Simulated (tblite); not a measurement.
**C3H11F3OSi3: frequency calculation**

System: C3H11F3OSi3.
Method: GFN2-xTB harmonic vibrations, gas phase (tblite 0.8.0).

It belongs to a series of runs on one base structure; here: H on Si replaced by CF3.

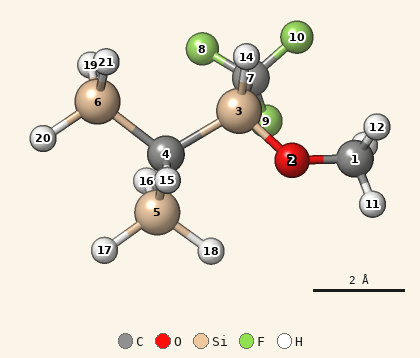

Figure 1. The input geometry (ball-and-stick view, seen on its broad side; atoms are numbered from 1 in the order of the input).

Input file:
```
{"job": {"kind": "ir", "xc": "GFN2-xTB", "basis": "xTB"}, "charge": 0, "multiplicity": 1}
C      2.678435    -1.577628     0.438536
O      1.307008    -1.298366     0.565018
Si     0.499324     0.080964     0.784357
C     -1.284704    -0.294065     0.333398
Si    -1.527699    -0.752159    -1.514613
Si    -2.464455     1.095575     0.899334
C      1.237076     1.375164    -0.481592
F      0.463884     2.455351    -0.712122
F      1.482842     0.832694    -1.696012
F      2.428833     1.862869    -0.061565
H      2.773903    -2.627440     0.162395
H      3.191270    -1.399780     1.384650
H      3.131674    -0.956330    -0.334882
H      0.796454     0.714951     2.073077
H     -1.557375    -1.182200     0.908635
H     -1.362127     0.439556    -2.344836
H     -2.896122    -1.260215    -1.662246
H     -0.587629    -1.798609    -1.919928
H     -2.200022     2.333488     0.174606
H     -3.844249     0.660466     0.665382
H     -2.275241     1.312655     2.337937
```

The first line tells a small driver script what to run in tblite; the rest is the geometry in Å.

Run on 1 CPU thread, shared host.

Launch command:
```bash
OMP_NUM_THREADS=1 python <driver script> task.json out
```

Log:
```
mode    cm-1     km/mol
  1      22.2      0.06
  2      34.8      0.38
  3      62.1      3.08
  4      77.1      2.29
  5      80.7      0.09
  6      89.6      1.34
  7     121.8      0.34
  8     136.9      0.59
  9     141.9      6.73
 10     152.8      1.04
 11     169.2      0.51
 12     199.2      1.80
 13     237.6      3.07
 14     286.2      6.49
 15     304.3      6.92
 16     386.4     71.18
 17     460.7      9.02
 18     463.3      4.20
 19     487.9      4.92
 20     506.4     12.53
 21     525.1      1.58
 22     536.9     48.62
 23     622.0     86.40
 24     651.7     23.18
 25     677.3    114.39
 26     702.8    148.77
 27     764.5    195.00
 28     771.7     42.62
 29     776.5     24.14
 30     781.8    418.43
 31     786.6    305.11
 32     796.3    391.41
 33     808.9    388.32
 34     815.0    118.06
 35     878.6    183.54
 36    1008.3    225.10
 37    1021.2    179.03
 38    1048.5     98.07
 39    1089.6     99.74
 40    1122.4      1.46
 41    1127.2     77.34
 42    1145.3     94.59
 43    1163.1    180.54
 44    1410.7      1.93
 45    1472.1      6.21
 46    1473.6      5.99
 47    2224.5     73.09
 48    2233.0    144.26
 49    2244.6    413.53
 50    2250.8    541.37
 51    2260.9    289.76
 52    2278.5    178.94
 53    2310.6    346.25
 54    2933.3     29.14
 55    2977.1     23.90
 56    2985.0     23.75
 57    3002.3     15.36
```

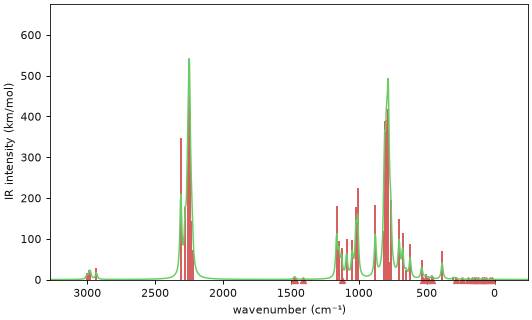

Figure 2. Harmonic infrared spectrum, unscaled: sticks (degenerate modes added up, dark ones marked on the axis) with a Lorentzian envelope of 16 cm⁻¹ full width, scaled to the tallest stick. 57 modes from 22 to 3002 cm⁻¹, none imaginary. The strongest line is at 2251 cm⁻¹ (541 km/mol).

Results in brief:

```csv
quantity,value
outcome,converged
total energy,−966.7322 eV
zero-point energy,80.1980 kcal/mol
wall time,2.3 s
peak memory,0.18 GiB
```

Hardware used: one thread of Arm Neoverse N1. The machine was shared with other jobs.
